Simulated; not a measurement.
## Run report: K$_{8}$Nb$_{8}$MgO$_{24}$, geometry relaxation (part 1 of 2)

K$_{8}$Nb$_{8}$MgO$_{24}$ (defect cell, 41 atoms in the cell), computed with DFT, PBEsol, PAW, plane waves.

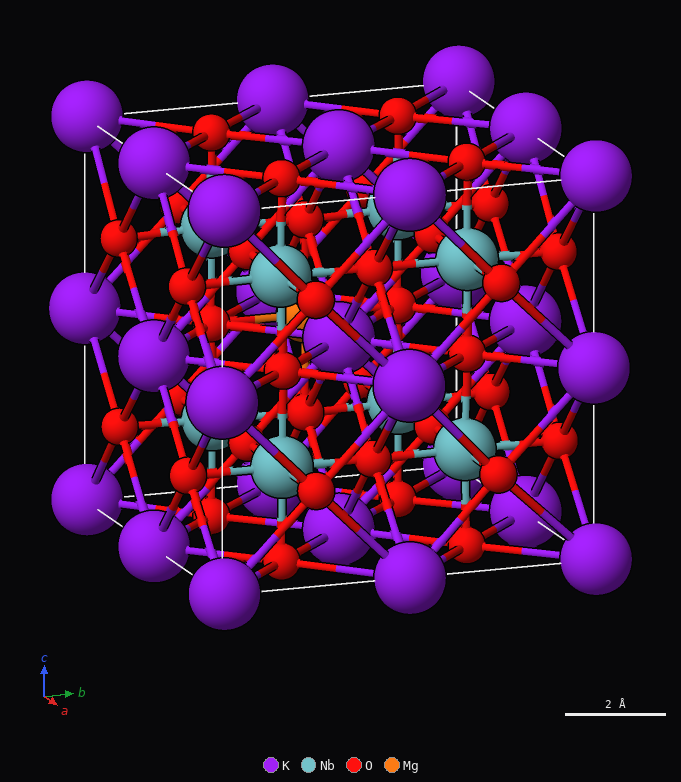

Figure 1. The input geometry (ball-and-stick view of the cell of the calculation, seen slightly off an axis).

**Input file**
```yaml
crystal:
  lattice:
    - [7.972960, 0.000000, 0.000000]
    - [0.000000, 7.972960, 0.000000]
    - [0.000000, 0.000000, 7.972960]
  atoms:
    - { symbol: K, position: [0.001915, 0.005301, 0.002758] }
    - { symbol: K, position: [0.996991, 0.001255, 0.501238] }
    - { symbol: K, position: [0.001485, 0.504897, 0.998881] }
    - { symbol: K, position: [0.999211, 0.503932, 0.500375] }
    - { symbol: K, position: [0.501000, 0.001308, 0.003799] }
    - { symbol: K, position: [0.501218, 0.000664, 0.500366] }
    - { symbol: K, position: [0.499541, 0.498776, 0.002738] }
    - { symbol: K, position: [0.499983, 0.499624, 0.501814] }
    - { symbol: Nb, position: [0.251669, 0.250801, 0.250901] }
    - { symbol: Nb, position: [0.252371, 0.247957, 0.754317] }
    - { symbol: Nb, position: [0.250958, 0.750108, 0.248366] }
    - { symbol: Nb, position: [0.247795, 0.751022, 0.754893] }
    - { symbol: Nb, position: [0.753023, 0.252321, 0.250328] }
    - { symbol: Nb, position: [0.751066, 0.248800, 0.749025] }
    - { symbol: Nb, position: [0.749368, 0.745352, 0.250984] }
    - { symbol: Nb, position: [0.753088, 0.750273, 0.747346] }
    - { symbol: O, position: [0.247060, 0.249262, 0.998481] }
    - { symbol: O, position: [0.252877, 0.246454, 0.502277] }
    - { symbol: O, position: [0.250715, 0.749341, 0.997752] }
    - { symbol: O, position: [0.247560, 0.749924, 0.502737] }
    - { symbol: O, position: [0.752939, 0.250929, 0.004133] }
    - { symbol: O, position: [0.753669, 0.254351, 0.501816] }
    - { symbol: O, position: [0.750080, 0.750299, 0.000511] }
    - { symbol: O, position: [0.750459, 0.751233, 0.500462] }
    - { symbol: O, position: [0.000749, 0.252567, 0.249223] }
    - { symbol: O, position: [0.000725, 0.251728, 0.747848] }
    - { symbol: O, position: [0.999413, 0.743209, 0.247109] }
    - { symbol: O, position: [0.002771, 0.750073, 0.747184] }
    - { symbol: O, position: [0.503932, 0.250580, 0.252746] }
    - { symbol: O, position: [0.499890, 0.251938, 0.751651] }
    - { symbol: O, position: [0.499442, 0.751429, 0.250351] }
    - { symbol: O, position: [0.499409, 0.751927, 0.749696] }
    - { symbol: O, position: [0.248994, 0.001794, 0.254202] }
    - { symbol: O, position: [0.249601, 0.998971, 0.745778] }
    - { symbol: O, position: [0.254549, 0.499070, 0.247540] }
    - { symbol: O, position: [0.250753, 0.499482, 0.750383] }
    - { symbol: O, position: [0.751659, 0.999824, 0.250626] }
    - { symbol: O, position: [0.750241, 0.997445, 0.744097] }
    - { symbol: O, position: [0.746735, 0.498221, 0.247913] }
    - { symbol: O, position: [0.751855, 0.499620, 0.746954] }
    - { symbol: Mg, position: [0.248008, 0.499615, 0.501283] }
  symmetry: { detect: false }
kpoints:
  mp_grid: { grid: [1, 1, 1], shift: [0.25, 0.25, 0.25] }
hamiltonian:
  xc: pbesol
scf:
  occupations: { method: fermi_dirac, width: 0.01 }
relax:
  f_tol: 0.03
  max_steps: 80
  escape_saddle: false
  adjacent_minimum: "off"
output:
  forces: true
  eigenvalues: true
  populations: true
```

Run on 8 threads of AMD EPYC, 14 GiB of memory available, shared host.

Run as:
```bash
dft run in.yaml --threads 8 --pin off --max-ram 13300MiB --runs-dir r --events-out ev --progress --plain
```

**Log**
```
Pseudopotentials: kind: paw
Functional definition: PBEsol
  exchange = pbesol_x
  correlation = pbesol_c
Crystal: 41 atoms, lattice volume = 506.826 Å³
Basis set: ecut = 420 eV, 9843 PW (Γ), exchange–correlation on 108×108×108 points (8 copies of the dense FFT grid, shifted against one another)
Bands: 206, of which v1, the nominal top of the filled ones, is band 165 counted from 1 (164 counted from 0)
Symmetry: 1 space group operations
k-points: 1
Non-local potential: K, projectors of the file, l = 0: 3, l = 1: 2, l = 2: 2
Non-local potential: Nb, projectors of the file, l = 0: 3, l = 1: 2, l = 2: 2, l = 3: 1
Non-local potential: O, projectors of the file, l = 0: 2, l = 1: 2, l = 2: 1
Non-local potential: Mg, projectors of the file, l = 0: 3, l = 1: 2, l = 2: 1
PAW form: soft (Blöchl's): semilocal exchange-correlation on the pseudo side does not see the compensation charge
PAW frozen core: K, regenerated for the run's functional, and the local potential with it (the file was generated under x = pbe(κ = 0.804, μ = 0.2195149727645171), c = pbe(β = 0.06672455060314922))
PAW frozen core: Nb, regenerated for the run's functional, and the local potential with it (the file was generated under x = pbe(κ = 0.804, μ = 0.2195149727645171), c = pbe(β = 0.06672455060314922))
PAW frozen core: O, regenerated for the run's functional, and the local potential with it (the file was generated under x = pbe(κ = 0.804, μ = 0.2195149727645171), c = pbe(β = 0.06672455060314922))
PAW frozen core: Mg, regenerated for the run's functional, and the local potential with it (the file was generated under x = pbe(κ = 0.804, μ = 0.2195149727645171), c = pbe(β = 0.06672455060314922))
PAW one-centre angular grid: K, 110 points (default); XC on 64 Gauss nodes
PAW one-centre angular grid: Nb, 590 points (default); XC on 64 Gauss nodes
PAW one-centre angular grid: O, 110 points (default); XC on 64 Gauss nodes
PAW one-centre angular grid: Mg, 110 points (default); XC on 64 Gauss nodes
Initial density: superposition of atomic densities (neutral atoms: chi_scale 0, normalization atom), corrected by the library's trained network
Initial wavefunctions: pseudopotential atomic-orbital guess
Functional: x = pbesol(κ = 0.804, μ = 0.12345679012345678), c = pbesol(β = 0.046)
SCF iter   1: F=—  HF=-63502.947494 eV  |F-HF|=—  |Δ(HF+E_count)|=         —  Δρ=2.37e-2  dr2=3.52e0  ethr=1.77e-3  ⟨swp⟩=6.0  Hψ=809  notcnv=0  defer=10
preconditioner: auto → Resta (q_TF=auto, 2.540 Å⁻¹)  ε∞=5.3  [insulator: Δε(μ)=0.323 eV  Ē_g=12.424 eV  σ=0.010 eV  W_gap=1.00  n_scr=146 (ndim 8)  ℏωp=25.7 eV  f_vac=0.016  D(μ)=0.00/eV (n_scr^D=0)  ε∞_Penn≈5.3]
SCF iter   2: F=—  HF=-63502.327716 eV  |F-HF|=—  |Δ(HF+E_count)|=   6.20e-1  Δρ=1.13e-2  dr2=1.15e0  ethr=1.07e-3  ⟨swp⟩=2.0  Hψ=315  notcnv=0  defer=30
preconditioner: auto → LDOS  [insulator: Δε(μ)=0.100 eV  Ē_g=12.636 eV  σ=0.010 eV  W_gap=0.99  n_scr=146 (ndim 8)  ℏωp=25.7 eV  f_vac=0.015  D(μ)=2.77/eV (n_scr^D=6)  ε∞_Penn≈5.1  β→1.0]
SCF iter   3: F=—  HF=-63502.267966 eV  |F-HF|=—  |Δ(HF+E_count)|=   5.97e-2  Δρ=6.50e-3  dr2=5.00e-1  ethr=3.50e-4  ⟨swp⟩=2.0  Hψ=382  notcnv=0  defer=24
SCF iter   4: F=—  HF=-63502.228408 eV  |F-HF|=—  |Δ(HF+E_count)|=   3.96e-2  Δρ=2.75e-3  dr2=3.30e-2  ethr=1.52e-4  ⟨swp⟩=2.0  Hψ=336  notcnv=0  defer=24
SCF iter   5: F=—  HF=-63502.222299 eV  |F-HF|=—  |Δ(HF+E_count)|=   6.11e-3  Δρ=8.00e-4  dr2=2.85e-3  ethr=1.00e-5  ⟨swp⟩=2.0  Hψ=350  notcnv=0  defer=24
SCF iter   6: F=—  HF=-63502.225937 eV  |F-HF|=—  |Δ(HF+E_count)|=   3.64e-3  Δρ=4.43e-4  dr2=2.52e-3  ethr=8.65e-7  ⟨swp⟩=2.0  Hψ=357  notcnv=0  defer=24
SCF iter   7: F=—  HF=-63502.225913 eV  |F-HF|=—  |Δ(HF+E_count)|=   2.37e-5  Δρ=3.09e-4  dr2=1.29e-3  ethr=7.64e-7  ⟨swp⟩=1.0  Hψ=182  notcnv=0  defer=24
SCF iter   8: F=—  HF=-63502.225875 eV  |F-HF|=—  |Δ(HF+E_count)|=   3.87e-5  Δρ=1.29e-4  dr2=2.11e-4  ethr=3.91e-7  ⟨swp⟩=1.0  Hψ=182  notcnv=0  defer=24
SCF iter   9: F=-63502.225861 eV  HF=-63502.225866 eV  |F-HF|=4.91e-6  |Δ(HF+E_count)|=   8.83e-6  Δρ=2.27e-5  dr2=5.69e-6  ethr=6.82e-9  ⟨swp⟩=12.0  Hψ=1000  notcnv=0
SCF 1 converged in 9 iterations: F = -63502.225861 eV  dr2 = 5.69e-6
  greatest PAW one-centre occupation: 1.001 electrons in one spin orbital (limit 2), on the Mg atom at site 40 (counted from 0), in its partial waves of l = 1
relax step   1: F+E_penalty+E_count = -63502.22586088 eV  Δ(F+E_penalty+E_count) = +0.000e0 eV  max|allowed force component| = 6.295e0 eV/Å  Δτ_max = 0.0000 Å  (9 SCF iters, dr2 threshold 2.25e-5 eV, accepted)
Initial density: handed on by an earlier stage of this run
Initial wavefunctions: those handed on with the density
iter 1 solved again at ethr=2.79e-3 eV; its pass at ethr=3.10e-3 eV (dr2=9.21e0 eV) is discarded
SCF iter   1: F=—  HF=-63505.304793 eV  |F-HF|=—  |Δ(HF+E_count)|=         —  Δρ=2.19e-2  dr2=9.18e0  ethr=2.79e-3  ⟨swp⟩=1.0  Hψ=764  notcnv=0  defer=23
preconditioner: auto → Resta (q_TF=auto, 2.540 Å⁻¹)  ε∞=5.1  [insulator: Δε(μ)=0.152 eV  Ē_g=12.638 eV  σ=0.010 eV  W_gap=1.00  n_scr=146 (ndim 8)  ℏωp=25.7 eV  f_vac=0.013  D(μ)=0.20/eV (n_scr^D=0)  ε∞_Penn≈5.1]
SCF iter   2: F=—  HF=-63505.370890 eV  |F-HF|=—  |Δ(HF+E_count)|=   6.61e-2  Δρ=1.74e-2  dr2=4.57e0  ethr=2.78e-3  ⟨swp⟩=3.0  Hψ=525  notcnv=0  defer=30
SCF iter   3: F=—  HF=-63504.684636 eV  |F-HF|=—  |Δ(HF+E_count)|=   6.86e-1  Δρ=1.03e-2  dr2=1.48e0  ethr=1.38e-3  ⟨swp⟩=2.0  Hψ=492  notcnv=0  defer=31
SCF iter   4: F=—  HF=-63505.009526 eV  |F-HF|=—  |Δ(HF+E_count)|=   3.25e-1  Δρ=2.03e-2  dr2=7.58e0  ethr=4.49e-4  ⟨swp⟩=4.0  Hψ=496  notcnv=0  defer=31  recentre
SCF iter   5: F=—  HF=-63504.553136 eV  |F-HF|=—  |Δ(HF+E_count)|=   4.56e-1  Δρ=1.03e-2  dr2=1.03e0  ethr=4.49e-4  ⟨swp⟩=4.0  Hψ=496  notcnv=0  defer=31
SCF iter   6: F=—  HF=-63504.505175 eV  |F-HF|=—  |Δ(HF+E_count)|=   4.80e-2  Δρ=2.44e-3  dr2=3.96e-2  ethr=3.13e-4  ⟨swp⟩=5.0  Hψ=185  notcnv=0  defer=31
SCF iter   7: F=—  HF=-63504.507617 eV  |F-HF|=—  |Δ(HF+E_count)|=   2.44e-3  Δρ=1.60e-3  dr2=1.92e-2  ethr=1.20e-5  ⟨swp⟩=4.0  Hψ=397  notcnv=0  defer=24
SCF iter   8: F=—  HF=-63504.507427 eV  |F-HF|=—  |Δ(HF+E_count)|=   1.90e-4  Δρ=1.95e-3  dr2=6.59e-2  ethr=5.82e-6  ⟨swp⟩=2.0  Hψ=328  notcnv=0  defer=24  recentre
relax step   2: F+E_penalty+E_count = -63504.50498994 eV  Δ(F+E_penalty+E_count) = -2.279e0 eV  max|allowed force component| = 2.651e0 eV/Å  Δτ_max = 0.1953 Å  (13 SCF iters, dr2 threshold 1.00e-4 eV, accepted)
preconditioner: auto → Resta (q_TF=auto, 2.540 Å⁻¹)  ε∞=5.1  [insulator: Δε(μ)=0.256 eV  Ē_g=12.633 eV  σ=0.010 eV  W_gap=1.00  n_scr=146 (ndim 8)  ℏωp=25.7 eV  f_vac=0.014  D(μ)=0.00/eV (n_scr^D=0)  ε∞_Penn≈5.1]
relax step   3: F+E_penalty+E_count = -63505.08348627 eV  Δ(F+E_penalty+E_count) = -5.785e-1 eV  max|allowed force component| = 6.933e-1 eV/Å  Δτ_max = 0.1641 Å  (12 SCF iters, dr2 threshold 1.00e-4 eV, accepted)
preconditioner: auto → LDOS  [insulator: Δε(μ)=0.064 eV  Ē_g=12.601 eV  σ=0.010 eV  W_gap=0.92  n_scr=146 (ndim 8)  ℏωp=25.7 eV  f_vac=0.014  D(μ)=15.20/eV (n_scr^D=92)  ε∞_Penn≈5.1  β→1.0]
relax step   4: F+E_penalty+E_count = -63505.18030127 eV  Δ(F+E_penalty+E_count) = -9.681e-2 eV  max|allowed force component| = 4.111e-1 eV/Å  Δτ_max = 0.1374 Å  (9 SCF iters, dr2 threshold 3.29e-5 eV, accepted)
preconditioner: auto → LDOS  [insulator: Δε(μ)=0.089 eV  Ē_g=12.605 eV  σ=0.010 eV  W_gap=0.98  n_scr=146 (ndim 8)  ℏωp=25.7 eV  f_vac=0.014  D(μ)=4.54/eV (n_scr^D=18)  ε∞_Penn≈5.1  β→1.0]
relax step   5: F+E_penalty+E_count = -63505.16878043 eV  Δ(F+E_penalty+E_count) = +1.152e-2 eV  max|allowed force component| = 3.348e-1 eV/Å  Δτ_max = 0.0813 Å  (7 SCF iters, dr2 threshold 1.16e-5 eV, rejected (line search))
preconditioner: auto → LDOS  [insulator: Δε(μ)=0.084 eV  Ē_g=12.608 eV  σ=0.010 eV  W_gap=0.97  n_scr=146 (ndim 8)  ℏωp=25.7 eV  f_vac=0.014  D(μ)=5.83/eV (n_scr^D=26)  ε∞_Penn≈5.1  β→1.0]
relax step   6: F+E_penalty+E_count = -63505.19497647 eV  Δ(F+E_penalty+E_count) = -1.468e-2 eV  max|allowed force component| = 4.332e-1 eV/Å  Δτ_max = 0.0352 Å  (11 SCF iters, accepted)
preconditioner: auto → Resta (q_TF=auto, 2.540 Å⁻¹)  ε∞=5.1  [insulator: Δε(μ)=0.110 eV  Ē_g=12.625 eV  σ=0.010 eV  W_gap=0.99  n_scr=146 (ndim 8)  ℏωp=25.7 eV  f_vac=0.014  D(μ)=1.60/eV (n_scr^D=0)  ε∞_Penn≈5.1]
preconditioner: auto → LDOS  [insulator: Δε(μ)=0.103 eV  Ē_g=12.636 eV  σ=0.010 eV  W_gap=0.99  n_scr=146 (ndim 8)  ℏωp=25.7 eV  f_vac=0.014  D(μ)=2.30/eV (n_scr^D=6)  ε∞_Penn≈5.1  β→1.0]
relax step   7: F+E_penalty+E_count = -63505.20257758 eV  Δ(F+E_penalty+E_count) = -7.601e-3 eV  max|allowed force component| = 1.565e-1 eV/Å  Δτ_max = 0.1000 Å  (8 SCF iters, dr2 threshold 6.60e-5 eV, accepted)
preconditioner: auto → LDOS  [insulator: Δε(μ)=0.096 eV  Ē_g=12.631 eV  σ=0.010 eV  W_gap=0.98  n_scr=146 (ndim 8)  ℏωp=25.7 eV  f_vac=0.014  D(μ)=3.35/eV (n_scr^D=6)  ε∞_Penn≈5.1  β→1.0]
relax step   8: F+E_penalty+E_count = -63505.19692598 eV  Δ(F+E_penalty+E_count) = +5.652e-3 eV  max|allowed force component| = 2.718e-1 eV/Å  Δτ_max = 0.0847 Å  (8 SCF iters, dr2 threshold 3.20e-6 eV, rejected (line search))
preconditioner: auto → LDOS  [insulator: Δε(μ)=0.100 eV  Ē_g=12.627 eV  σ=0.010 eV  W_gap=0.99  n_scr=146 (ndim 8)  ℏωp=25.7 eV  f_vac=0.014  D(μ)=2.75/eV (n_scr^D=6)  ε∞_Penn≈5.1  β→1.0]
relax step   9: F+E_penalty+E_count = -63505.22354339 eV  Δ(F+E_penalty+E_count) = -2.097e-2 eV  max|allowed force component| = 3.305e-2 eV/Å  Δτ_max = 0.0424 Å  (9 SCF iters, accepted)
preconditioner: auto → LDOS  [insulator: Δε(μ)=0.103 eV  Ē_g=12.623 eV  σ=0.010 eV  W_gap=0.99  n_scr=146 (ndim 8)  ℏωp=25.7 eV  f_vac=0.014  D(μ)=2.33/eV (n_scr^D=6)  ε∞_Penn≈5.1  β→1.0]
relax step  10: F+E_penalty+E_count = -63505.22434433 eV  Δ(F+E_penalty+E_count) = -8.009e-4 eV  max|allowed force component| = 4.193e-2 eV/Å  Δτ_max = 0.0075 Å  (9 SCF iters, accepted)
SCF iter   6: F=—  HF=-63505.224457 eV  |F-HF|=—  |Δ(HF+E_count)|=   1.98e-7  Δρ=9.11e-6  dr2=3.15e-7  ethr=7.10e-10  ⟨swp⟩=2.0  Hψ=254  notcnv=0  defer=24
SCF iter   7: F=-63505.224457 eV  HF=-63505.224457 eV  |F-HF|=2.97e-8  |Δ(HF+E_count)|=   4.07e-8  Δρ=3.40e-6  dr2=4.41e-8  ethr=3.03e-11  ⟨swp⟩=10.0  Hψ=850  notcnv=0
SCF 11 converged in 7 iterations: F = -63505.224457 eV  dr2 = 4.41e-8
relax step  11: F+E_penalty+E_count = -63505.22445714 eV  Δ(F+E_penalty+E_count) = -1.128e-4 eV  max|allowed force component| = 4.570e-2 eV/Å  Δτ_max = 0.0047 Å  (7 SCF iters, accepted)
SCF iter   1: F=—  HF=-63505.221676 eV  |F-HF|=—  |Δ(HF+E_count)|=         —  Δρ=4.70e-4  dr2=1.67e-3  ethr=1.15e-5  ⟨swp⟩=2.0  Hψ=364  notcnv=0  defer=24
preconditioner: auto → LDOS  [insulator: Δε(μ)=0.103 eV  Ē_g=12.623 eV  σ=0.010 eV  W_gap=0.99  n_scr=146 (ndim 8)  ℏωp=25.7 eV  f_vac=0.014  D(μ)=2.34/eV (n_scr^D=6)  ε∞_Penn≈5.1  β→1.0]
SCF iter   2: F=—  HF=-63505.225121 eV  |F-HF|=—  |Δ(HF+E_count)|=   3.44e-3  Δρ=6.14e-4  dr2=4.40e-3  ethr=5.05e-7  ⟨swp⟩=2.0  Hψ=365  notcnv=0  defer=24
SCF iter   3: F=—  HF=-63505.224878 eV  |F-HF|=—  |Δ(HF+E_count)|=   2.42e-4  Δρ=6.40e-4  dr2=6.68e-3  ethr=5.05e-7  ⟨swp⟩=2.0  Hψ=297  notcnv=0  defer=24
SCF iter   4: F=—  HF=-63505.224690 eV  |F-HF|=—  |Δ(HF+E_count)|=   1.88e-4  Δρ=1.91e-4  dr2=3.21e-4  ethr=5.05e-7  ⟨swp⟩=1.0  Hψ=182  notcnv=0  defer=24
SCF iter   5: F=—  HF=-63505.224659 eV  |F-HF|=—  |Δ(HF+E_count)|=   3.14e-5  Δρ=5.22e-5  dr2=4.28e-5  ethr=9.72e-8  ⟨swp⟩=2.0  Hψ=251  notcnv=0  defer=24
SCF iter   6: F=-63505.224656 eV  HF=-63505.224657 eV  |F-HF|=1.17e-6  |Δ(HF+E_count)|=   2.02e-6  Δρ=1.16e-5  dr2=1.30e-6  ethr=6.33e-10  ⟨swp⟩=10.0  Hψ=886  notcnv=0
SCF 12 converged in 6 iterations: F = -63505.224656 eV  dr2 = 1.30e-6
relax step  12: F+E_penalty+E_count = -63505.22465563 eV  Δ(F+E_penalty+E_count) = -1.985e-4 eV  max|allowed force component| = 1.936e-2 eV/Å  Δτ_max = 0.0080 Å  (6 SCF iters, dr2 threshold 2.09e-6 eV, accepted)
iter 1 solved again at ethr=9.54e-10 eV; its pass at ethr=3.10e-3 eV (dr2=3.15e-6 eV) is discarded
```

Time and hardware: the PBEsol relaxation behind this (41 atoms in its input) took 49 s on 8 threads of AMD EPYC 7R43. The machine was shared, so the time is rough. The program was a development build.
